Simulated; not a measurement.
This input was run:

```
crystal:
  lattice:
    - [3.787173, -0.038445, 0.006174]
    - [-0.038445, 3.891125, -0.02176]
    - [0.006174, -0.02176, 3.877313]
  atoms:
    - { symbol: O, position: [0.502028, 0.475669, 0.987953] }
    - { symbol: O, position: [0.991764, 0.482066, 0.507588] }
    - { symbol: O, position: [0.490283, 0.974825, 0.497137] }
    - { symbol: Ti, position: [0.52568, 0.460803, 0.487855], spin: 1, spin_axis: [0.00159, -0.00561, 0.99998] }
    - { symbol: La, position: [0.020081, 0.0338, 0.020621] }
kpoints:
  mp_grid: { grid: [5, 5, 5], shift: [0.5, 0.0, 0.5] }
magnetization:
  noncollinear: true
  spin_orbit: true
scf:
  occupations: { method: fermi_dirac }
  lower_state_search: "off"
  max_iter: 200
hamiltonian:
  pseudopotentials: { kind: paw_fr }
  xc: pbe
  hubbard:
    sites: [{ species: Ti, l: d, u_eff: 6.88 }]
    projectors: all-electron-ortho-atomic
basis:
  ecutwfc: 420
  fft_grid_basis: typed
output:
  forces: true
  stress: true
  eigenvalues: true
  bader: true
  populations: true
  elf: true
  write_potential: true
  volumetric_format: npy
  dos:
    e_range: [-12, 8]
    de: 0.05
    projected: { site_lists: { La: [La], O: [O], Ti: [Ti] } }
    method: { smearing: { sigma: 0.1, scheme: gaussian } }
checkpoint:
  read: saved_state
```

What Bader charges does it give?

The Bader charges are Ti +2.08 e, La +2.02 e and O −1.36 e. Summed over the cell, Ti gives up most (2.1 e) and O takes most (4.1 e). La has the largest basins, 17.4 Å³ on average, and Ti the smallest, 6.7 Å³.

The run is magnetic, with a net spin moment of 0.4 μB a cell, so time reversal doesn't pair the spinor levels. The atoms aren't at rest in this cell (largest force 4.4 eV/Å), so the relaxed material can differ. The cell is at 34 GPa in this functional.

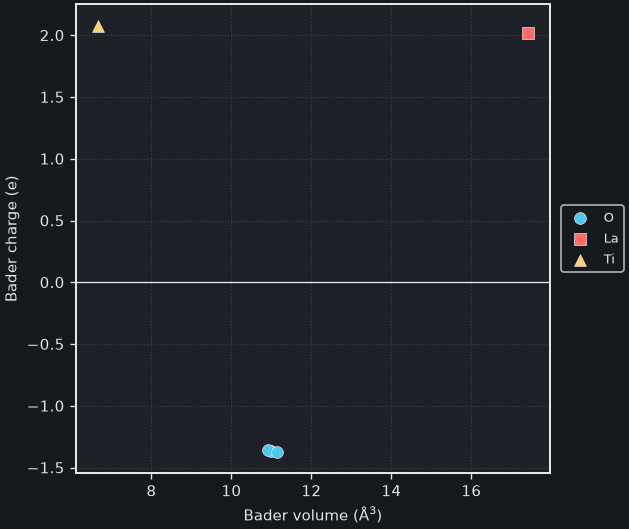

Bader charges of the atoms (positive: electrons lost), against the volumes of their basins.

Simulated data, not a measurement (program: the program).

The run behind this (5 atoms in its input) took 15 min of wall time on 2 threads (processor not recorded). The program was a development build.
